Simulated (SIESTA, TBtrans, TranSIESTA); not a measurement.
# Transport through 7 atomic layers of GaSb(001), Sb-terminated, between Mo(100) leads (relaxed at zero bias, lead layers held), part 2 of 4

Which level of theory is enough for the transmission of 7 atomic layers of GaSb(001), Sb-terminated, between Mo(100) leads (relaxed at zero bias, lead layers held)? The current runs along the third cell vector; the first and last atoms are layers of the leads.

SIESTA 5.4.2, TranSIESTA 5.4.2 and TBtrans 5.4.2; PBE, numerical atomic orbitals (DZP), PseudoDojo norm-conserving files converted to PSML; other levels are named step by step (the session's first sound run).

So far. Step 2 (Relaxation with the leads held): The path lists 9 of the run's 10 geometries; the energy of the last one is missing from the table. From the first geometry to the last the energy changes by -0.754 eV. Step 3 (Bulk run of the lead): SIESTA lists orbital radii in bohr. The longest on the lead's atoms, 7.78 bohr, is 4.12 Å, so two such orbitals overlap up to 8.23 Å; the nearest atoms of layers two apart are 8.21 Å apart.

**4. Self-consistent junction, 0 V**

This step: PBE, numerical atomic orbitals (DZP), PseudoDojo norm-conserving files converted to PSML; open system by non-equilibrium Green functions (TranSIESTA 5.4.2).

System of this step: 7 atomic layers of GaSb(001), Sb-terminated, between Mo(100) leads as built, then relaxed. The cell holds 33 atoms: 26 Mo, 4 Sb and 3 Ga. Its edges and angles: a = 4.469 Å, b = 4.469 Å, c = 32.189 Å, α = 90.0°, β = 90.0°, γ = 90.0°. Regions: left electrode layer, 8 atoms (8 Mo); scattering region, 17 atoms (10 Mo, 4 Sb and 3 Ga); right electrode layer, 8 atoms (8 Mo). The structure's axis is c.

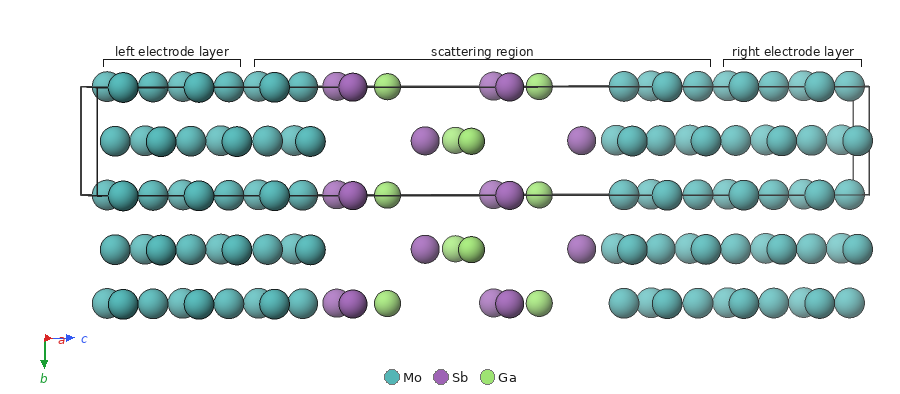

The cell of this step (molybdenum teal, antimony purple, gallium green). 1×2×1 cells are drawn. Some periodic images of atoms are drawn too.

Now the junction itself. A periodic cycle gives a start, then the density is found from Green functions with open boundaries, summed on a complex contour that starts below the deepest valence shell.

The input, DEV.fdf:

```
SystemLabel DEV
NumberOfAtoms 33
NumberOfSpecies 3
%block ChemicalSpeciesLabel
  1 42 Mo
  2 51 Sb
  3 31 Ga
%endblock ChemicalSpeciesLabel
LatticeConstant 1.0 Ang
%block LatticeVectors
  4.468915 0.000000 0.000000
  0.000000 4.468915 0.000000
  0.000000 0.000000 32.188510
%endblock LatticeVectors
AtomicCoordinatesFormat Ang
%block AtomicCoordinatesAndAtomicSpecies
  0.000000 0.000000 0.790000 1
  2.234457 2.234457 0.790000 1
  2.234457 0.000000 2.370000 1
  0.000000 2.234457 2.370000 1
  0.000000 0.000000 3.950000 1
  2.234457 2.234457 3.950000 1
  2.234457 0.000000 5.530000 1
  0.000000 2.234457 5.530000 1
  -0.000001 -0.000000 7.097146 1
  2.234457 2.234457 7.141343 1
  2.234457 -0.000001 8.604234 1
  -0.000001 2.234457 8.591265 1
  -0.000000 -0.000000 10.363590 2
  2.234457 -0.000000 12.139375 3
  2.234457 2.234457 13.711179 2
  -0.000000 2.234457 15.304302 3
  -0.000000 -0.000000 16.896119 2
  2.234457 -0.000000 18.464438 3
  2.234457 2.234457 20.232294 2
  2.234457 -0.000001 21.997531 1
  -0.000001 2.234457 22.009981 1
  0.000018 0.000017 23.461612 1
  2.234457 2.234457 23.506547 1
  2.234457 -0.000001 25.083380 1
  -0.000001 2.234457 25.079251 1
  0.000000 0.000000 26.658510 1
  2.234457 2.234457 26.658510 1
  2.234457 0.000000 28.238510 1
  0.000000 2.234457 28.238510 1
  0.000000 0.000000 29.818510 1
  2.234457 2.234457 29.818510 1
  2.234457 0.000000 31.398510 1
  0.000000 2.234457 31.398510 1
%endblock AtomicCoordinatesAndAtomicSpecies
XC.Functional GGA
XC.Authors PBE
PAO.BasisSize DZP
PAO.EnergyShift 0.01 Ry
PAO.SplitNorm 0.15
Mesh.Cutoff 300 Ry
ElectronicTemperature 300 K
Spin non-polarized
MaxSCFIterations 200
SCF.MustConverge true
SCF.DM.Tolerance 0.002
SCF.H.Tolerance 0.03 eV
TS.SCF.DM.Tolerance 0.0001
TS.SCF.H.Tolerance 2.205e-04 Ry
SCF.Mixer.Method Pulay
SCF.Mixer.Weight 0.05
SCF.Mixer.History 10
WriteMullikenPop 1
%block kgrid.MonkhorstPack
  6 0 0 0.0
  0 6 0 0.0
  0 0 2 0.0
%endblock kgrid.MonkhorstPack
%block TS.Elecs
  Left
  Right
%endblock TS.Elecs
%block TS.Elec.Left
  HS ELEC.TSHS
  DM-init bulk
  chemical-potential Left
  semi-inf-direction -A3
  electrode-position 1
  bulk true
  Eta 0.0001 eV
  Out-of-core true
  tbt.Out-of-core false
%endblock TS.Elec.Left
%block TS.Elec.Right
  HS ELEC.TSHS
  DM-init bulk
  chemical-potential Right
  semi-inf-direction +A3
  electrode-position end -1
  bulk true
  Eta 0.0001 eV
  Out-of-core true
  tbt.Out-of-core false
%endblock TS.Elec.Right
%block TS.ChemPots
  Left
  Right
%endblock TS.ChemPots
%block TS.ChemPot.Left
  mu V/2
  contour.eq
    begin
      C-Left
      T-Left
    end
%endblock TS.ChemPot.Left
%block TS.Contour.C-Left
  part circle
  from -80.0 eV + V/2 to -10 kT + V/2
  points 40
  method g-legendre
%endblock TS.Contour.C-Left
%block TS.Contour.T-Left
  part tail
  from prev to inf
  points 10
  method g-fermi
%endblock TS.Contour.T-Left
%block TS.ChemPot.Right
  mu -V/2
  contour.eq
    begin
      C-Right
      T-Right
    end
%endblock TS.ChemPot.Right
%block TS.Contour.C-Right
  part circle
  from -80.0 eV - V/2 to -10 kT - V/2
  points 40
  method g-legendre
%endblock TS.Contour.C-Right
%block TS.Contour.T-Right
  part tail
  from prev to inf
  points 10
  method g-fermi
%endblock TS.Contour.T-Right
TS.Elecs.Neglect.Principal true
TS.Contours.Eq.Pole 2.5 eV
%block TS.Contours.nEq
  neq
%endblock TS.Contours.nEq
%block TS.Contour.nEq.neq
  part line
  from -|V|/2 - 5 kT to |V|/2 + 5 kT
  delta 0.02 eV
  method mid-rule
%endblock TS.Contour.nEq.neq
Diag.ParallelOverK true
SaveElectrostaticPotential true
DM.UseSaveDM true
SolutionMethod transiesta
TS.Voltage 0 eV
TS.SCF.dQ.Converge false
TS.Contours.nEq.Eta 0.005 eV
```

Launch:

```console
> OMP_NUM_THREADS=1 mpirun -n 8 siesta DEV.fdf > dzp.scf0.out
```

Log:

```text
[set-up: chosen lines alone; mixer, timer, moment and ruler lines and repeats of a warning are left out throughout]
                           *  WELCOME TO SIESTA  *
reinit: Reading from file DEV.fdf
reinit: System Label: DEV
Semicore shell(s) with  8 electrons included in the valence for Mo
Semicore shell(s) with 10 electrons included in the valence for Sb
Semicore shell(s) with 10 electrons included in the valence for Ga
# WARNING: This information might be incomplete!
siesta: System type = bulk
initatomlists: Number of atoms, orbitals, and projectors:     33   620   594
redata: Spin configuration                          = none
redata: Mesh Cutoff                                 =   300.0000 Ry
redata: Max. number of SCF Iter                     =      200
Total number of electrons:   463.000000
siesta: k-grid: Number of k-points = 46
Electrode: Left has very few k-points in the semi-infinite direction, at least 20 is recommended.
ts: Voltage                                         =    0.0000 Volts
ts: Electronic temperature                          =  300.000000 K
ts: Solution method                                 =    BTD
ts:           >> Electrodes <<
ts: >> Left
ts:   Semi-infinite direction for electrode         = negative wrt. E3
ts:   Chemical shift                                =    0.000000 eV
ts:   Electronic temperature                        =  300.000000 K
ts:   Bulk H, S in electrode region                 =    T
ts: >> Right
ts:   Semi-infinite direction for electrode         = positive wrt. E3
ts:   Chemical shift                                =    0.000000 eV
ts:   Electronic temperature                        =  300.000000 K
ts:   Bulk H, S in electrode region                 =    T
ts:            >> Residual contour <<
ts:    Number of poles                              =   16
ts:          >> Equilibrium contour <<
 Left principal cell is extending out with 128 elements:
    Atom 7 connects with atom 1
    Orbital 122 connects with orbital 8
    Hamiltonian value: |H(122,7608)|@R=2 =  0.431E-06 eV
    Overlap          :  S(122,7608)|@R=2 = -0.528E-11
 Right principal cell is extending out with 128 elements:
    Atom 1 connects with atom 7
    Orbital 8 connects with orbital 122
    Hamiltonian value: |H(8,11522)|@R=-2 =  0.431E-06 eV
    Overlap          :  S(8,11522)|@R=-2 = -0.528E-11
Attempting to read DM, EDM from TSDE file... Failed...
Attempting to read DM from file... Failed...
transiesta: Initialization run using siesta
InitMesh: MESH = 48 x 48 x 360 = 829440
InitMesh: Mesh cutoff (required, used) =   300.000   318.846 Ry
[...]
iscf     Eharris(eV)        E_KS(eV)     FreeEng(eV)     dDmax    Ef(eV) dHmax(eV)
   scf:    1   -65304.968505   -65690.406497   -65690.443136  0.950544 -2.217982103.961881
   scf:    2   -57094.775959   -63198.376668   -63198.435778  0.669626 -0.501826529.427113
   scf:    3   -65932.995266   -65799.772359   -65799.826478  0.701859 -2.237890 19.698586
   scf:    4   -65810.372575   -65807.747751   -65807.809111  0.083041 -2.242753  7.710995
   scf:    5   -65808.112456   -65808.771212   -65808.830806  0.029065 -2.256374 11.511115
   scf:    6   -65811.758783   -65811.181481   -65811.235325  0.047116 -2.295525 17.119936
   scf:    7   -65838.913316   -65827.949539   -65827.994145  0.326423 -2.997036 17.786775
   scf:    8   -65831.825117   -65832.322642   -65832.368428  0.106742 -3.449286  4.197458
   scf:    9   -65833.111082   -65832.890007   -65832.937676  0.039970 -3.563859  6.265246
   scf:   10   -65833.578960   -65833.344899   -65833.393975  0.018963 -3.558570  3.710961
   scf:   11   -65832.418217   -65833.144064   -65833.193913  0.018709 -3.610750  2.701161
   scf:   12   -65833.248722   -65833.503249   -65833.554594  0.018583 -3.574385  0.683062
   scf:   13   -65833.409674   -65833.513474   -65833.564657  0.005961 -3.597578  0.807666
   scf:   14   -65833.544969   -65833.542312   -65833.593885  0.005200 -3.595627  0.535187
   scf:   15   -65833.550245   -65833.546911   -65833.598668  0.003595 -3.605502  0.250340
   scf:   16   -65833.548460   -65833.547809   -65833.599618  0.001465 -3.609875  0.179694
   scf:   17   -65833.548304   -65833.548120   -65833.599941  0.000820 -3.609688  0.116489
   scf:   18   -65833.548943   -65833.548588   -65833.600348  0.000938 -3.612296  0.105414
   scf:   19   -65833.548734   -65833.548705   -65833.600447  0.000754 -3.613202  0.104875
   scf:   20   -65833.548690   -65833.548714   -65833.600450  0.000416 -3.614229  0.069725
   scf:   21   -65833.548737   -65833.548727   -65833.600459  0.000157 -3.615117  0.058353
   scf:   22   -65833.548844   -65833.548793   -65833.600502  0.000323 -3.617270  0.063474
   scf:   23   -65833.548841   -65833.548822   -65833.600540  0.000312 -3.620441  0.032359
   scf:   24   -65833.548919   -65833.548881   -65833.600591  0.000516 -3.624041  0.011811
SCF Convergence by DM+H criterion
max |DM_out - DM_in|         :     0.0005158994
max |H_out - H_in|      (eV) :     0.0118110754
SCF cycle converged after 24 iterations
[...]
*  WELCOME TO TRANSIESTA  *
[...]
transiesta: Initializing bulk DM in electrodes.
[...]
transiesta: Charge distribution, target =    463.00000
Total charge                  [Q]  :    462.93567
Device                        [D]  :    235.76338
Left                          [E1] :   108.72119
Left                 / device [C1] :     3.14798
Right                         [E2] :   108.72119
Right                / device [C2] :     3.30312
Other                         [O]  :      3.27881
Excess charge                [dQ]  : -6.43299E-02
[... further lines left out ...]
ts-q:     0.109   108.721    -0.213   108.721    -0.179 -0.243E+03
ts-scf:   14     6595.516450     6607.256804     6607.256804  0.175627 -3.624041339.597328
ts-q:     0.121   108.721    -0.251   108.721    -0.176 -0.243E+03
ts-scf:   15     6594.616358     6583.820991     6583.820991  0.250831 -3.624041  3.885533
ts-q:     0.121   108.721    -0.252   108.721    -0.176 -0.243E+03
ts-scf:   16     6583.634587     6583.119479     6583.119479  0.008579 -3.624041  0.448701
ts-q:     0.121   108.721    -0.252   108.721    -0.176 -0.243E+03
ts-scf:   17     6583.126842     6583.198326     6583.198326  0.001263 -3.624041  0.736391
ts-q:     0.121   108.721    -0.252   108.721    -0.176 -0.243E+03
ts-scf:   18     6583.197384     6583.194519     6583.194519  0.000072 -3.624041  0.696688
ts-q:     0.121   108.721    -0.252   108.721    -0.176 -0.243E+03
ts-scf:   19     6583.195144     6583.198896     6583.198896  0.000050 -3.624041  0.671169
ts-q:     0.121   108.721    -0.252   108.721    -0.176 -0.243E+03
ts-scf:   20     6583.197802     6583.194101     6583.194101  0.000077 -3.624041  0.642529
ts-q:     0.121   108.721    -0.252   108.721    -0.176 -0.243E+03
ts-scf:   21     6583.193257     6583.190997     6583.190997  0.000045 -3.624041  0.623241
ts-q:     0.121   108.721    -0.252   108.721    -0.176 -0.243E+03
ts-scf:   22     6583.191756     6583.195642     6583.195642  0.000068 -3.624041  0.620505
ts-q:     0.121   108.721    -0.252   108.721    -0.176 -0.243E+03
ts-scf:   23     6583.187531     6583.125256     6583.125256  0.001135 -3.624041  0.337149
ts-q:     0.121   108.721    -0.252   108.721    -0.176 -0.243E+03
ts-scf:   24     6583.116844     6583.131208     6583.131208  0.000206 -3.624041  0.000295
ts-q:     0.121   108.721    -0.252   108.721    -0.176 -0.243E+03
ts-scf:   25     6583.131210     6583.131206     6583.131206  0.000000 -3.624041  0.000258
SCF Convergence by DM+H criterion
max |DM_out - DM_in|         :     0.0000000638
max |H_out - H_in|      (eV) :     0.0002576206
     Q(TS) - Q(dev)          :  -242.5853415415
SCF cycle converged after 25 iterations
[...]
siesta: E_KS(eV) =            19900.5123
[...]
Max 4812.462657    constrained
[...]
Max 4812.462657    constrained
[...]
transiesta: Charge distribution, target =    463.00000
Total charge                  [Q]  :    220.41466
Device                        [D]  :      0.12099
Left                          [E1] :   108.72119
Left                 / device [C1] :    -0.25184
Right                         [E2] :   108.72119
Right                / device [C2] :    -0.17568
Other                         [O]  :      3.27881
Excess charge                [dQ]  : -2.42585E+02
[...]
siesta: Final energy (eV):
siesta:  Band Struct. = -104181.833162
siesta:       Kinetic =    9605.395510
siesta:       Hartree = -477586.069901
siesta:         Edftu =       0.000000
siesta:       Eso     =       0.000000
siesta:    Ext. field =       0.000000
siesta:         Exch. =   -6379.062195
siesta:         Corr. =    -445.467641
siesta:     Bulk bias =       0.000000
siesta:   Exch.-corr. =   -6824.529837
siesta:  Ion-electron =  478166.365978
siesta:       Ion-ion =   16539.350582
siesta:       Ekinion =       0.000000
siesta: D3 dispersion =       0.000000
siesta:         Total =   19900.512332
ts:         E-dN  =       0.000000
ts:     Band Stru =     191.775045
ts:       Kinetic =       1.956308
ts:      Ion-elec =  474452.424054
ts:         Total =    6583.131206
siesta:         Fermi =      -3.624041
[...]
WARNING: BASIS_ENTHALPY and BASIS_HARRIS_ENTHALPY files are deprecated. They will be removed in future releases.
[...]
Job completed
Job completed
```

The job ended after 6.3 min (8 MPI ranks of Arm Neoverse V2, shared host; peak memory 2.7 GiB).

The run finished; it serves as a test, and its numbers are not taken as the result.

The cycle met its tolerances with 243 electrons missing, so this case is not a sound solution and its transmission is not used. The charge balance is the check that shows it.

**5. The junction at zero bias, case periodic cell**

This step: PBE, numerical atomic orbitals (DZP), PseudoDojo norm-conserving files converted to PSML; periodic run of the junction (SIESTA 5.4.2).

Changed here: periodic cell. A periodic run needs no contour and no self-energies in its cycle; at zero bias it agrees with the open one where the leads screen well.

DEV.fdf: that of step 4 with these lines changed.

```diff
@@ -60,6 +60,4 @@
 SCF.MustConverge true
-SCF.DM.Tolerance 0.002
-SCF.H.Tolerance 0.03 eV
-TS.SCF.DM.Tolerance 0.0001
-TS.SCF.H.Tolerance 2.205e-04 Ry
+SCF.DM.Tolerance 0.0001
+SCF.H.Tolerance 0.001 eV
 SCF.Mixer.Method Pulay
@@ -157,5 +155,3 @@
 DM.UseSaveDM true
-SolutionMethod transiesta
-TS.Voltage 0 eV
-TS.SCF.dQ.Converge false
-TS.Contours.nEq.Eta 0.005 eV
+SolutionMethod diagon
+TS.HS.Save true
```

Launch:

```console
> OMP_NUM_THREADS=1 mpirun -n 8 siesta DEV.fdf > periodic.scf0.out
```

Log:

```text
[...]
initatomlists: Number of atoms, orbitals, and projectors:     33   620   594
siesta: k-grid: Number of k-points = 46
Attempting to read DM from file... Failed...
InitMesh: MESH = 48 x 48 x 360 = 829440
[...]
iscf     Eharris(eV)        E_KS(eV)     FreeEng(eV)     dDmax    Ef(eV) dHmax(eV)
[...]
scf:   23   -65833.548897   -65833.548883   -65833.600622  0.000179 -3.566958  0.002424
   scf:   24   -65833.548894   -65833.548889   -65833.600623  0.000104 -3.567117  0.001837
   scf:   25   -65833.548891   -65833.548890   -65833.600624  0.000026 -3.567174  0.001277
   scf:   26   -65833.548890   -65833.548890   -65833.600624  0.000058 -3.567337  0.000824
[...]
SCF Convergence by DM+H criterion
max |DM_out - DM_in|         :     0.0000579515
max |H_out - H_in|      (eV) :     0.0008237397
SCF cycle converged after 26 iterations
siesta:         Total =  -65833.548890
siesta:         Fermi =      -3.567337
Job completed
```

It took 3.1 min on 8 MPI ranks; peak memory 2.7 GiB.

Counted from each run's Fermi level, the end layer's on-site energies lie 0.061 eV from those of the bulk electrode, a step that scatters a little.

[end of part 2 of 4]

[Logs are printed without paths, hosts, clocks, repeated set-up lines and the standing remarks that a program may print on its own settings, such as how far it seeks lower states.]

[Hosts, paths, dates, database ids (printed as entryN), source tags and the programs' standing remarks are cut or masked in the printed files.]

[The hand estimate by Mott's formula is printed only where it lies within 25 % of the full integral.]
